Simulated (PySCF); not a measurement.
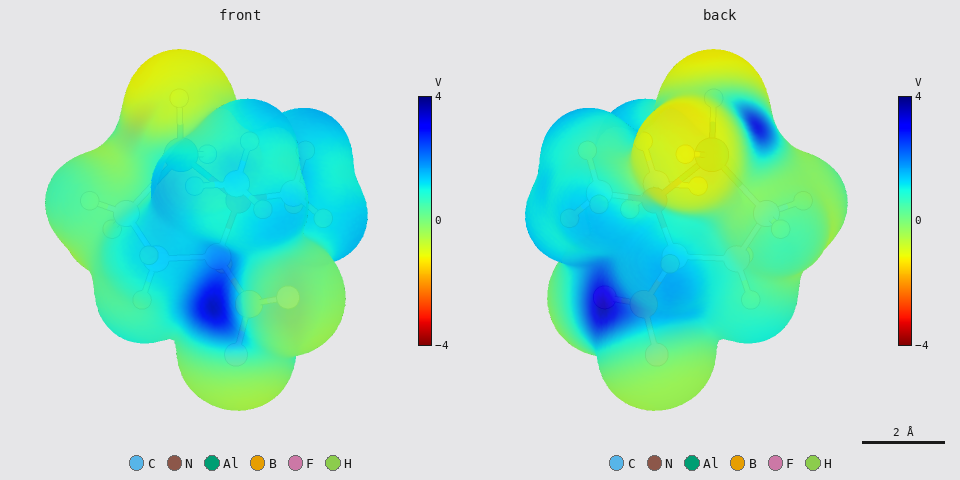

The picture shows: C5H13AlBF2N. The electrostatic potential painted on the density surface at 0.004 e/bohr³, seen from the front and from behind; the colour scale runs from red (negative) to blue (positive).

Geometry: PBE0-D3(BJ)/def2-SVP.

Level of theory: PySCF 2.14.0, PBE0/pcSseg-1, SCF density, gas phase, non-relativistic.

```yaml
atoms:
  - { symbol: C, position_ang: [1.6863, 0.5730, 1.0749] }
  - { symbol: N, position_ang: [0.7083, 0.0015, 0.1437] }
  - { symbol: C, position_ang: [1.2687, -0.0626, -1.2142] }
  - { symbol: Al, position_ang: [0.1270, -1.9267, 0.6959] }
  - { symbol: C, position_ang: [-1.6998, -1.5495, -0.0350] }
  - { symbol: C, position_ang: [-1.6852, -0.0951, -0.5247] }
  - { symbol: C, position_ang: [-0.5950, 0.7187, 0.2062] }
  - { symbol: B, position_ang: [-0.6028, 2.2305, -0.2286] }
  - { symbol: F, position_ang: [0.4234, 2.8569, -0.7784] }
  - { symbol: F, position_ang: [-1.6955, 2.9435, -0.0469] }
  - { symbol: H, position_ang: [1.2658, 0.5758, 2.0894] }
  - { symbol: H, position_ang: [2.5908, -0.0505, 1.0829] }
  - { symbol: H, position_ang: [1.9657, 1.5998, 0.7847] }
  - { symbol: H, position_ang: [2.1869, -0.6632, -1.1895] }
  - { symbol: H, position_ang: [0.5636, -0.5638, -1.8896] }
  - { symbol: H, position_ang: [1.4983, 0.9412, -1.6040] }
  - { symbol: H, position_ang: [1.1660, -2.8710, -0.0837] }
  - { symbol: H, position_ang: [0.2627, -1.8412, 2.2984] }
  - { symbol: H, position_ang: [-2.4336, -1.6567, 0.7825] }
  - { symbol: H, position_ang: [-2.0341, -2.2260, -0.8373] }
  - { symbol: H, position_ang: [-2.6452, 0.4263, -0.3738] }
  - { symbol: H, position_ang: [-1.4996, -0.0520, -1.6116] }
  - { symbol: H, position_ang: [-0.8805, 0.7154, 1.2764] }
```

Q: Where is the surface potential most negative and most positive?

A: The most negative region (about −1.2 V) lies over H17 and H18, the most positive (about +3.3 V) over B8.

Q: What dipole moment does the calculation give?

A: Its dipole moment is 2.97 D.

The PBE0/pcSseg-1 NMR shielding run behind this (23 atoms in its input) took 60 s of wall time on one thread of Arm Neoverse V2, with a peak memory of 1.2 GiB. The host was shared with other jobs, which can slow a run.
